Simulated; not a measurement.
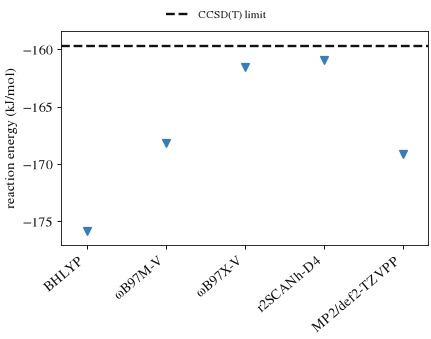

Electronic reaction energy of AlSiH₃ClF (F[SiH2][AlH][Cl]) + HF (F) → SiH₂F₂ (F[SiH2]F) + AlH₂Cl ([AlH2][Cl]) (SMILES in brackets) at several levels (functionals in def2-TZVPP unless a basis is named), isolated molecules at PBE0-D4 triple-zeta geometries, minima by their frequencies, no zero-point or thermal terms. The line is frozen-core CCSD(T) at the basis limit (MP2 extrapolated from triple and quadruple zeta, plus CCSD(T) less MP2 in a smaller set). No dispersion term is added to BHLYP. The distance of MP2/def2-TZVPP to the limit includes basis error.

### Which level comes closest to the line (CCSD(T) limit), and which misses most?

Closest r2SCANh-D4 (−160.9 kJ/mol), against −159.7 kJ/mol; farthest BHLYP (−175.8 kJ/mol).

### What range do the values span, the line included?

From −175.8 kJ/mol (BHLYP) to −159.7 kJ/mol (CCSD(T) limit).

Caveats: one conformer of each flexible molecule.
